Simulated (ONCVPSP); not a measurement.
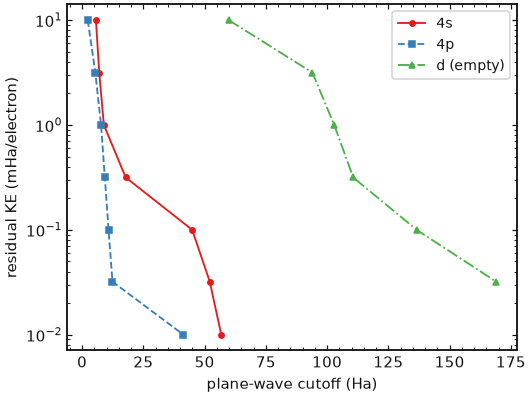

Residual kinetic energy of the pseudo-waves (the first of each channel, and further valence shells) beyond the plane-wave cutoff, as the generator prints it.

Ge (Z = 32), optimised norm-conserving Vanderbilt (ONCV), made with ONCVPSP 4.0.1 (PBE, scalar-relativistic). Core [Ar] 3d10, reference 4s2 4p1 (charge +1). Waves: 4s: rc 1.75 bohr, ncon 4, nbas 8, qcut 4 1/bohr, 2 projectors, debl 0.5 Ha; 4p: rc 1.70 bohr, ncon 4, nbas 7, qcut 5.5 1/bohr, 2 projectors, debl 2.8 Ha; d scattering state at 0.4 Ha: rc 1.50 bohr, ncon 4, nbas 8, qcut 5.7 1/bohr, 2 projectors, debl 2.6 Ha. Local part: polynomial inside 1.30 bohr (lpopt 5, dvloc0 0 Ha). Core correction: Teter function, fcfact 3, rcfact 1.15.

In the s channel the program set the typed energies aside and used -0.730, 0.250 Ha.

### Which wave is the hardest at 1 mHa per electron, and which settings govern it?

d (empty), with rc = 1.50 bohr and qcut = 5.7 1/bohr. The optimisation minimises, but can't always remove, the kinetic energy above qcut²/2 = 16.2 Ha, and a larger rc would as a rule soften the wave at some cost in transferability.

### Which cutoffs does the potential need for its occupied states?

8.9 Ha for 1 mHa and 45 Ha for 0.1 mHa per electron. The first is set by 4s.

### Read the cutoffs for an error of 1 mHa per electron.

d (empty): 103 Ha; 4s: 8.9 Ha; 4p: 7.7 Ha.

The potential isn't sound: its ghost test gives GHOST(-) flagged for d at -15.6 eV; GHOST(+) flagged for s at 64.4 eV.

Time and hardware: the ONCVPSP run behind this took 2.6 s of wall time on one thread (processor not recorded).
